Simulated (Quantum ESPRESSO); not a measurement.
## FeO: single-point calculation (part 1 of 2)

FeO (2 atoms in the cell), computed with Kohn-Sham DFT of a periodic cell, LDA, DFT+U, GBRV 1.5 LDA, spin-polarised (Quantum ESPRESSO 7.5).

The structure was built on a prototype by a generator; it need not be a known phase.

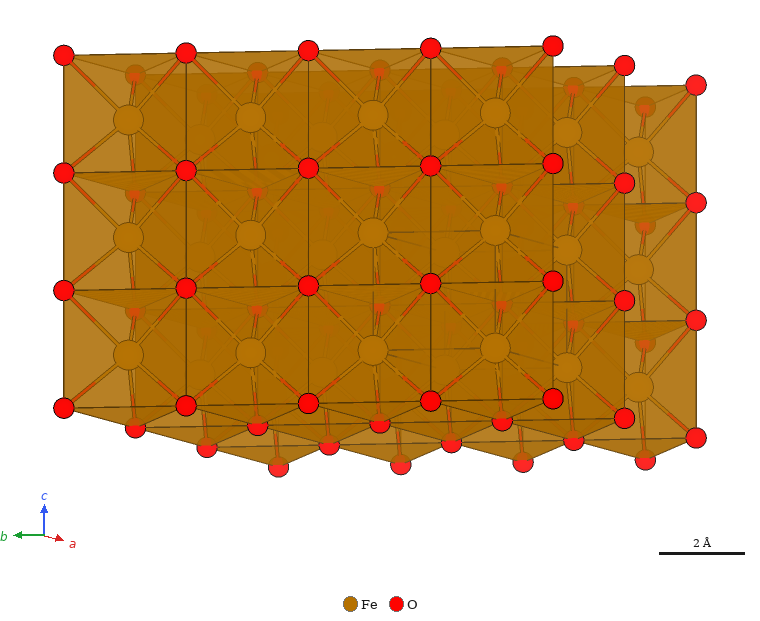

Fig. 1: The structure as given in the input (polyhedral view of the cell of the calculation, repeated 2 × 3 × 2, seen at an oblique angle; polyhedra are completed across the faces of the cell).

### Input
```
&CONTROL
  calculation = 'scf'
  prefix = 'pwscf'
  outdir = './tmp'
  pseudo_dir = './pseudo'
  tprnfor = .true.
  disk_io = 'low'
/
&SYSTEM
  ibrav = 0
  nat = 2
  ntyp = 2
  ecutwfc = 45
  ecutrho = 360
  nbnd = 21
  occupations = 'smearing'
  smearing = 'gaussian'
  degauss = 0.00367493
  nspin = 2
  starting_magnetization(1) = 0.25
  starting_magnetization(2) = 0
  tot_magnetization = 4
  nosym = .true.
/
&ELECTRONS
  conv_thr = 8d-08
  electron_maxstep = 120
  mixing_beta = 0.3
  mixing_ndim = 12
  startingpot = 'file'
/
ATOMIC_SPECIES
Fe    55.8450 fe_lda_v1.5.uspp.F.UPF
O     15.9990 o_lda_v1.2.uspp.F.UPF
CELL_PARAMETERS angstrom
   2.9029055100    0.0000000000    0.0000000000
  -1.4514527500    2.5139899200    0.0000000000
   0.0000000000    0.0000000000    2.8330919500
ATOMIC_POSITIONS crystal
Fe     0.0000000000    0.0000000000    0.0000000000
O      0.6666666667    0.3333333333    0.5000000000
K_POINTS automatic
6 6 5 0 0 0
HUBBARD {ortho-atomic}
U Fe-3d 6.0
```

### File pp_density.in
```
&INPUTPP
  prefix = 'pwscf'
  outdir = './tmp'
  filplot = 'density.dat'
  plot_num = 0
/
&PLOT
  nfile = 1
  filepp(1) = 'density.dat'
  iflag = 3
  output_format = 6
  fileout = 'density.cube'
/
```

### File pp_potential.in
```
&INPUTPP
  prefix = 'pwscf'
  outdir = './tmp'
  filplot = 'potential.dat'
  plot_num = 11
/
&PLOT
  nfile = 1
  filepp(1) = 'potential.dat'
  iflag = 3
  output_format = 6
  fileout = 'potential.cube'
/
```

### File pp_spin.in
```
&INPUTPP
  prefix = 'pwscf'
  outdir = './tmp'
  filplot = 'spin.dat'
  plot_num = 6
/
&PLOT
  nfile = 1
  filepp(1) = 'spin.dat'
  iflag = 3
  output_format = 6
  fileout = 'spin.cube'
/
```

### File start.in
```
&CONTROL
  calculation = 'scf'
  prefix = 'pwscf'
  outdir = './tmp'
  pseudo_dir = './pseudo'
  disk_io = 'nowf'
/
&SYSTEM
  ibrav = 0
  nat = 2
  ntyp = 2
  ecutwfc = 45
  ecutrho = 360
  nbnd = 21
  occupations = 'smearing'
  smearing = 'gaussian'
  degauss = 0.00367493
  nspin = 2
  starting_magnetization(1) = 0.25
  starting_magnetization(2) = 0
  tot_magnetization = 4
  nosym = .true.
/
&ELECTRONS
  conv_thr = 8d-08
  electron_maxstep = 1
  mixing_beta = 0.3
  mixing_ndim = 12
  scf_must_converge = .false.
/
ATOMIC_SPECIES
Fe    55.8450 fe_lda_v1.5.uspp.F.UPF
O     15.9990 o_lda_v1.2.uspp.F.UPF
CELL_PARAMETERS angstrom
   2.9029055100    0.0000000000    0.0000000000
  -1.4514527500    2.5139899200    0.0000000000
   0.0000000000    0.0000000000    2.8330919500
ATOMIC_POSITIONS crystal
Fe     0.0000000000    0.0000000000    0.0000000000
O      0.6666666667    0.3333333333    0.5000000000
K_POINTS automatic
6 6 5 0 0 0
HUBBARD {ortho-atomic}
U Fe-3d 6.0
```

Command:
```bash
OMP_NUM_THREADS=1 pw.x -in start.in > start.out
cp occup.txt tmp/pwscf.save/occup.txt
OMP_NUM_THREADS=1 pw.x -in pw.in > pw.out
OMP_NUM_THREADS=1 pp.x -in pp_density.in > pp_density.out
OMP_NUM_THREADS=1 pp.x -in pp_potential.in > pp_potential.out
OMP_NUM_THREADS=1 pp.x -in pp_spin.in > pp_spin.out
```

### Output
```
This program is part of the open-source Quantum ESPRESSO suite
     for quantum simulation of materials; please cite
         "P. Giannozzi et al., J. Phys.:Condens. Matter 21 395502 (2009);
         "P. Giannozzi et al., J. Phys.:Condens. Matter 29 465901 (2017);
         "P. Giannozzi et al., J. Chem. Phys. 152 154105 (2020);
          URL
     in publications or presentations arising from this work. More details at

     G-vector sticks info
     --------------------
     sticks:   dense  smooth     PW     G-vecs:    dense   smooth      PW
     Sum         745     367    127                16077     5693    1183

     Using Slab Decomposition

     bravais-lattice index     =            0
     lattice parameter (alat)  =       5.4857  a.u.
     unit-cell volume          =     139.5255 (a.u.)^3
     number of atoms/cell      =            2
     number of atomic types    =            2
     number of electrons       =        22.00 (up:  13.00, down:   9.00)
     number of Kohn-Sham states=           21
     kinetic-energy cutoff     =      45.0000  Ry
     charge density cutoff     =     360.0000  Ry
     scf convergence threshold =      8.0E-08
     mixing beta               =       0.3000
     number of iterations used =           12  plain     mixing
     Exchange-correlation= SLA  PZ   NOGX NOGC
                           (   1   1   0   0   0   0   0)
     Hubbard projectors: ortho-atomic
     Hubbard parameters of DFT+U (Dudarev formulation) in eV:
     U(Fe-3d) =  6.0000

     Internal variables: lda_plus_u =T, lda_plus_u_kind = 0

     Internal variables: orbital_resolved =F, hub_pot_fix =F, apply_U = F

     celldm(1)=   5.485696  celldm(2)=   0.000000  celldm(3)=   0.000000
     celldm(4)=   0.000000  celldm(5)=   0.000000  celldm(6)=   0.000000

     crystal axes: (cart. coord. in units of alat)
               a(1) = (   1.000000   0.000000   0.000000 )
               a(2) = (  -0.500000   0.866025   0.000000 )
               a(3) = (   0.000000   0.000000   0.975950 )

     reciprocal axes: (cart. coord. in units 2 pi/alat)
               b(1) = (  1.000000  0.577350 -0.000000 )
               b(2) = (  0.000000  1.154701  0.000000 )
               b(3) = (  0.000000 -0.000000  1.024642 )

     PseudoPot. # 1 for Fe read from file:
     fe_lda_v1.5.uspp.F.UPF
     Pseudo is Ultrasoft + core correction, Zval = 16.0
     Generated by new atomic code, or converted to UPF format
     Using radial grid of  861 points,  6 beta functions with:
                l(1) =   0
                l(2) =   0
                l(3) =   1
                l(4) =   1
                l(5) =   2
                l(6) =   2
     Q(r) pseudized with  8 coefficients,  rinner =    1.000   1.000   1.000
                                                       1.000   1.000

     PseudoPot. # 2 for O  read from file:
     o_lda_v1.2.uspp.F.UPF
     Pseudo is Ultrasoft + core correction, Zval =  6.0
     Generated by new atomic code, or converted to UPF format
     Using radial grid of  737 points,  5 beta functions with:
                l(1) =   0
                l(2) =   0
                l(3) =   1
                l(4) =   1
                l(5) =   2
     Q(r) pseudized with  8 coefficients,  rinner =    0.900   0.900   0.900
                                                       0.900   0.900

     atomic species   valence    mass     pseudopotential
     Fe               16.00    55.84500     Fe( 1.00)
     O                 6.00    15.99900     O ( 1.00)

     Starting magnetic structure
     atomic species   magnetization
     Fe              0.250
     O               0.000

     No symmetry found

   Cartesian axes

     site n.     atom                  positions (alat units)
         1        Fe     tau(   1) = (   0.0000000   0.0000000   0.0000000  )
         2        O      tau(   2) = (   0.5000000   0.2886751   0.4879752  )

     number of k points=    92  Gaussian smearing, width (Ry)=  0.0037
                       cart. coord. in units 2pi/alat
        k(    1) = (   0.0000000   0.0000000   0.0000000), wk =   0.0055556
        k(    2) = (   0.0000000   0.0000000   0.2049284), wk =   0.0111111
        k(    3) = (   0.0000000   0.0000000   0.4098569), wk =   0.0111111
        k(    4) = (   0.0000000   0.1924501   0.0000000), wk =   0.0111111
        k(    5) = (   0.0000000   0.1924501   0.2049284), wk =   0.0111111
        k(    6) = (   0.0000000   0.1924501   0.4098569), wk =   0.0111111
        k(    7) = (   0.0000000   0.1924501  -0.4098569), wk =   0.0111111
        k(    8) = (   0.0000000   0.1924501  -0.2049284), wk =   0.0111111
        k(    9) = (   0.0000000   0.3849002   0.0000000), wk =   0.0111111
        k(   10) = (   0.0000000   0.3849002   0.2049284), wk =   0.0111111
        k(   11) = (   0.0000000   0.3849002   0.4098569), wk =   0.0111111
        k(   12) = (   0.0000000   0.3849002  -0.4098569), wk =   0.0111111
        k(   13) = (   0.0000000   0.3849002  -0.2049284), wk =   0.0111111
        k(   14) = (   0.0000000  -0.5773503   0.0000000), wk =   0.0055556
        k(   15) = (   0.0000000  -0.5773503   0.2049284), wk =   0.0111111
        k(   16) = (   0.0000000  -0.5773503   0.4098569), wk =   0.0111111
        k(   17) = (   0.1666667   0.0962250   0.0000000), wk =   0.0111111
        k(   18) = (   0.1666667   0.0962250   0.2049284), wk =   0.0111111
        k(   19) = (   0.1666667   0.0962250   0.4098569), wk =   0.0111111
        k(   20) = (   0.1666667   0.0962250  -0.4098569), wk =   0.0111111
        k(   21) = (   0.1666667   0.0962250  -0.2049284), wk =   0.0111111
        k(   22) = (   0.1666667   0.2886751   0.0000000), wk =   0.0111111
        k(   23) = (   0.1666667   0.2886751   0.2049284), wk =   0.0111111
        k(   24) = (   0.1666667   0.2886751   0.4098569), wk =   0.0111111
        k(   25) = (   0.1666667   0.2886751  -0.4098569), wk =   0.0111111
        k(   26) = (   0.1666667   0.2886751  -0.2049284), wk =   0.0111111
        k(   27) = (   0.1666667   0.4811252   0.0000000), wk =   0.0111111
        k(   28) = (   0.1666667   0.4811252   0.2049284), wk =   0.0111111
        k(   29) = (   0.1666667   0.4811252   0.4098569), wk =   0.0111111
        k(   30) = (   0.1666667   0.4811252  -0.4098569), wk =   0.0111111
        k(   31) = (   0.1666667   0.4811252  -0.2049284), wk =   0.0111111
        k(   32) = (   0.1666667  -0.4811252   0.0000000), wk =   0.0111111
        k(   33) = (   0.1666667  -0.4811252   0.2049284), wk =   0.0111111
        k(   34) = (   0.1666667  -0.4811252   0.4098569), wk =   0.0111111
        k(   35) = (   0.1666667  -0.4811252  -0.4098569), wk =   0.0111111
        k(   36) = (   0.1666667  -0.4811252  -0.2049284), wk =   0.0111111
        k(   37) = (   0.1666667  -0.2886751   0.0000000), wk =   0.0111111
        k(   38) = (   0.1666667  -0.2886751   0.2049284), wk =   0.0111111
        k(   39) = (   0.1666667  -0.2886751   0.4098569), wk =   0.0111111
        k(   40) = (   0.1666667  -0.2886751  -0.4098569), wk =   0.0111111
        k(   41) = (   0.1666667  -0.2886751  -0.2049284), wk =   0.0111111
        k(   42) = (   0.1666667  -0.0962250   0.0000000), wk =   0.0111111
        k(   43) = (   0.1666667  -0.0962250   0.2049284), wk =   0.0111111
        k(   44) = (   0.1666667  -0.0962250   0.4098569), wk =   0.0111111
        k(   45) = (   0.1666667  -0.0962250  -0.4098569), wk =   0.0111111
        k(   46) = (   0.1666667  -0.0962250  -0.2049284), wk =   0.0111111
        k(   47) = (   0.3333333   0.1924501   0.0000000), wk =   0.0111111
        k(   48) = (   0.3333333   0.1924501   0.2049284), wk =   0.0111111
        k(   49) = (   0.3333333   0.1924501   0.4098569), wk =   0.0111111
        k(   50) = (   0.3333333   0.1924501  -0.4098569), wk =   0.0111111
        k(   51) = (   0.3333333   0.1924501  -0.2049284), wk =   0.0111111
        k(   52) = (   0.3333333   0.3849002   0.0000000), wk =   0.0111111
        k(   53) = (   0.3333333   0.3849002   0.2049284), wk =   0.0111111
        k(   54) = (   0.3333333   0.3849002   0.4098569), wk =   0.0111111
        k(   55) = (   0.3333333   0.3849002  -0.4098569), wk =   0.0111111
        k(   56) = (   0.3333333   0.3849002  -0.2049284), wk =   0.0111111
        k(   57) = (   0.3333333   0.5773503   0.0000000), wk =   0.0111111
        k(   58) = (   0.3333333   0.5773503   0.2049284), wk =   0.0111111
        k(   59) = (   0.3333333   0.5773503   0.4098569), wk =   0.0111111
        k(   60) = (   0.3333333   0.5773503  -0.4098569), wk =   0.0111111
        k(   61) = (   0.3333333   0.5773503  -0.2049284), wk =   0.0111111
        k(   62) = (   0.3333333  -0.3849002   0.0000000), wk =   0.0111111
        k(   63) = (   0.3333333  -0.3849002   0.2049284), wk =   0.0111111
        k(   64) = (   0.3333333  -0.3849002   0.4098569), wk =   0.0111111
        k(   65) = (   0.3333333  -0.3849002  -0.4098569), wk =   0.0111111
        k(   66) = (   0.3333333  -0.3849002  -0.2049284), wk =   0.0111111
        k(   67) = (   0.3333333  -0.1924501   0.0000000), wk =   0.0111111
        k(   68) = (   0.3333333  -0.1924501   0.2049284), wk =   0.0111111
        k(   69) = (   0.3333333  -0.1924501   0.4098569), wk =   0.0111111
        k(   70) = (   0.3333333  -0.1924501  -0.4098569), wk =   0.0111111
        k(   71) = (   0.3333333  -0.1924501  -0.2049284), wk =   0.0111111
        k(   72) = (   0.3333333  -0.0000000   0.0000000), wk =   0.0111111
        k(   73) = (   0.3333333  -0.0000000   0.2049284), wk =   0.0111111
        k(   74) = (   0.3333333  -0.0000000   0.4098569), wk =   0.0111111
        k(   75) = (   0.3333333  -0.0000000  -0.4098569), wk =   0.0111111
        k(   76) = (   0.3333333  -0.0000000  -0.2049284), wk =   0.0111111
        k(   77) = (  -0.5000000  -0.2886751   0.0000000), wk =   0.0055556
        k(   78) = (  -0.5000000  -0.2886751   0.2049284), wk =   0.0111111
        k(   79) = (  -0.5000000  -0.2886751   0.4098569), wk =   0.0111111
        k(   80) = (  -0.5000000  -0.0962250   0.0000000), wk =   0.0111111
        k(   81) = (  -0.5000000  -0.0962250   0.2049284), wk =   0.0111111
        k(   82) = (  -0.5000000  -0.0962250   0.4098569), wk =   0.0111111
        k(   83) = (  -0.5000000  -0.0962250  -0.4098569), wk =   0.0111111
        k(   84) = (  -0.5000000  -0.0962250  -0.2049284), wk =   0.0111111
        k(   85) = (  -0.5000000   0.0962250   0.0000000), wk =   0.0111111
        k(   86) = (  -0.5000000   0.0962250   0.2049284), wk =   0.0111111
        k(   87) = (  -0.5000000   0.0962250   0.4098569), wk =   0.0111111
        k(   88) = (  -0.5000000   0.0962250  -0.4098569), wk =   0.0111111
        k(   89) = (  -0.5000000   0.0962250  -0.2049284), wk =   0.0111111
        k(   90) = (  -0.5000000  -0.8660254   0.0000000), wk =   0.0055556
        k(   91) = (  -0.5000000  -0.8660254   0.2049284), wk =   0.0111111
        k(   92) = (  -0.5000000  -0.8660254   0.4098569), wk =   0.0111111

     Dense  grid:    16077 G-vectors     FFT dimensions: (  36,  36,  36)

     Smooth grid:     5693 G-vectors     FFT dimensions: (  24,  24,  24)

     Check: negative core charge=   -0.000015
     Generating pointlists ...
     new r_m :   0.3118 (alat units)  1.7106 (a.u.) for type    1
     new r_m :   0.3118 (alat units)  1.7106 (a.u.) for type    2

     The initial density is read from file :
     ./tmp/pwscf.save/charge-density

     STARTING HUBBARD OCCUPATIONS:

     =================== HUBBARD OCCUPATIONS ===================
     ------------------------ ATOM    1 ------------------------
     Tr[ns(  1)] (up, down, total) =   5.00000  1.00000  6.00000
     Atomic magnetic moment for atom   1 =   4.00000
     SPIN  1
     eigenvalues:
       1.000  1.000  1.000  1.000  1.000
     eigenvectors (columns):
       1.000  0.000  0.000  0.000  0.000
       0.000  1.000  0.000  0.000  0.000
       0.000  0.000  1.000  0.000  0.000
       0.000  0.000  0.000  1.000  0.000
       0.000  0.000  0.000  0.000  1.000
     occupation matrix ns (before diag.):
       1.000  0.000  0.000  0.000  0.000
       0.000  1.000  0.000  0.000  0.000
       0.000  0.000  1.000  0.000  0.000
       0.000  0.000  0.000  1.000  0.000
       0.000  0.000  0.000  0.000  1.000
     SPIN  2
     eigenvalues:
      -0.000 -0.000  0.000  0.000  1.000
     eigenvectors (columns):
       0.524 -0.740  0.003 -0.420  0.035
      -0.358  0.234  0.113 -0.873 -0.205
      -0.068 -0.074  0.960  0.073  0.250
      -0.295 -0.084 -0.252 -0.147  0.906
       0.711  0.621  0.042 -0.184  0.270
     occupation matrix ns (before diag.):
       0.001 -0.007  0.009  0.032  0.009
      -0.007  0.042 -0.051 -0.186 -0.056
       0.009 -0.051  0.063  0.227  0.068
       0.032 -0.186  0.227  0.821  0.245
       0.009 -0.056  0.068  0.245  0.073

     Number of occupied Hubbard levels =    6.0000

     Atomic wfc used for Hubbard projectors are orthogonalized

     Starting wfcs are   17 randomized atomic wfcs +    4 random wfcs

     Self-consistent Calculation

     iteration #  1     ecut=    45.00 Ry     beta= 0.30
     Davidson diagonalization with overlap
     ethr =  1.00E-05,  avg # of iterations = 10.7

     =================== HUBBARD OCCUPATIONS ===================
     ------------------------ ATOM    1 ------------------------
     Tr[ns(  1)] (up, down, total) =   4.96584  3.92563  8.89147
     Atomic magnetic moment for atom   1 =   1.04022
     SPIN  1
     eigenvalues:
       0.992  0.992  0.993  0.993  0.994
     eigenvectors (columns):
       0.000 -0.000 -0.000  0.000 -1.000
      -0.552 -0.834  0.000  0.000  0.000
      -0.834  0.552 -0.000 -0.000 -0.000
      -0.000  0.000 -0.138  0.990  0.000
      -0.000  0.000  0.990  0.138 -0.000
     occupation matrix ns (before diag.):
       0.994 -0.000  0.000 -0.000  0.000
      -0.000  0.992 -0.000  0.000  0.000
       0.000 -0.000  0.992 -0.000 -0.000
      -0.000  0.000 -0.000  0.993  0.000
       0.000  0.000 -0.000  0.000  0.993
     SPIN  2
     eigenvalues:
       0.686  0.706  0.727  0.816  0.991
     eigenvectors (columns):
       0.074 -0.148  0.266 -0.949  0.031
      -0.868 -0.423  0.161  0.037 -0.201
      -0.380  0.805  0.383 -0.040  0.245
       0.000 -0.354  0.177  0.134  0.909
      -0.311  0.162 -0.852 -0.279  0.270
     occupation matrix ns (before diag.):
       0.806 -0.003  0.009 -0.005  0.027
      -0.003  0.703 -0.019 -0.051 -0.025
       0.009 -0.019  0.723  0.064  0.011
      -0.005 -0.051  0.064  0.944  0.063
       0.027 -0.025  0.011  0.063  0.749

     Number of occupied Hubbard levels =    8.8915

     total energy              =    -277.34077366 Ry
     estimated scf accuracy    <      17.78059002 Ry

     total magnetization       =     4.00 Bohr mag/cell
     absolute magnetization    =     4.00 Bohr mag/cell

     iteration #  2     ecut=    45.00 Ry     beta= 0.30
     Davidson diagonalization with overlap
     ethr =  1.00E-02,  avg # of iterations =  2.0

     total energy              =    -281.99029591 Ry
     estimated scf accuracy    <       3.98155553 Ry

     total magnetization       =     4.00 Bohr mag/cell
     absolute magnetization    =     4.06 Bohr mag/cell

     iteration #  3     ecut=    45.00 Ry     beta= 0.30
     Davidson diagonalization with overlap
     ethr =  1.00E-02,  avg # of iterations =  1.3

     total energy              =    -282.37321364 Ry
     estimated scf accuracy    <       0.24752273 Ry

     total magnetization       =     4.00 Bohr mag/cell
     absolute magnetization    =     4.01 Bohr mag/cell

     iteration #  4     ecut=    45.00 Ry     beta= 0.30
     Davidson diagonalization with overlap
     ethr =  1.13E-03,  avg # of iterations =  1.1

     total energy              =    -282.38731703 Ry
     estimated scf accuracy    <       0.06916508 Ry

     total magnetization       =     4.00 Bohr mag/cell
     absolute magnetization    =     4.00 Bohr mag/cell

     iteration #  5     ecut=    45.00 Ry     beta= 0.30
     Davidson diagonalization with overlap
     ethr =  3.14E-04,  avg # of iterations =  1.0

     total energy              =    -282.38866987 Ry
     estimated scf accuracy    <       0.02584255 Ry

     total magnetization       =     4.00 Bohr mag/cell
     absolute magnetization    =     4.00 Bohr mag/cell

     iteration #  6     ecut=    45.00 Ry     beta= 0.30
     Davidson diagonalization with overlap
     ethr =  1.17E-04,  avg # of iterations =  1.3

     total energy              =    -282.39197849 Ry
     estimated scf accuracy    <       0.00083519 Ry

     total magnetization       =     4.00 Bohr mag/cell
     absolute magnetization    =     4.00 Bohr mag/cell

     iteration #  7     ecut=    45.00 Ry     beta= 0.30
     Davidson diagonalization with overlap
     ethr =  3.80E-06,  avg # of iterations =  3.2

     total energy              =    -282.39252960 Ry
     estimated scf accuracy    <       0.00047819 Ry

     total magnetization       =     4.00 Bohr mag/cell
     absolute magnetization    =     4.00 Bohr mag/cell
```

Cost: the LDA+U single point behind this (2 atoms in its input) took 2.3 min (wall time) on one thread of Arm Neoverse V2. The host was shared, so the time is rough.
